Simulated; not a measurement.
CO···ClH₃Si (SMILES [C-]#[O+].[SiH3]Cl)

| atom | x (Å) | y (Å) | z (Å) |
| --- | --- | --- | --- |
| C | -0.5237 | -0.2060 | -3.3866 |
| O | -0.3574 | -0.1473 | -2.2767 |
| Si | 0.1557 | 0.0621 | 1.0023 |
| Cl | 0.4747 | 0.1953 | 3.0288 |
| H | -1.0987 | 0.7792 | 0.6811 |
| H | 0.0445 | -1.3694 | 0.6423 |
| H | 1.3050 | 0.6861 | 0.3088 |

Geometry: PBE0-D4/def2-TZVP.

Method: RKS PBE0-D4/def2-TZVPPD.

### What will maps of the electron density and electron localisation function show?

Si3···O2 (3.33 Å): the density falls to about 0.03 e/Å³ on the way; the ELF dips to about 0 between them: a non-bonded, intermolecular contact.
C–O (1.12 Å): the density is about 4.3 e/Å³ at the midpoint; the ELF peaks at about 0.85 between the atoms: a short, multiple covalent bond.
Si–Cl (2.06 Å): ρ at the midpoint is about 0.9 e/Å³; the ELF peaks at about 0.85 between the atoms; a shared but strongly polarised pair.
Si–H (1.48 Å): the density is about 0.83 e/Å³ at the midpoint; the ELF climbs to about 1 towards the hydrogen, as it does in any bond to H.

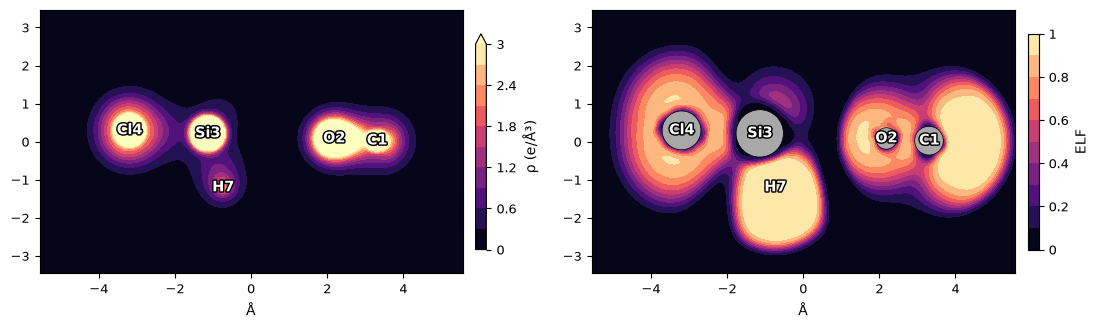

Computed electron density and electron localisation function on the plane of atoms Cl4, Si3 and H7, in this order. Grey discs cover the atomic cores in the ELF map. 

Time and hardware: the PBE0-D4/def2-TZVPPD run behind this (7 atoms in its input) took 1.7 s on 4 threads of Intel Xeon Platinum 8488C. Command: `dft run in.yaml --threads 4 --pin off --events-out ev --progress --plain --max-ram 9574MiB`. The host was shared with other jobs. The program was a development build.
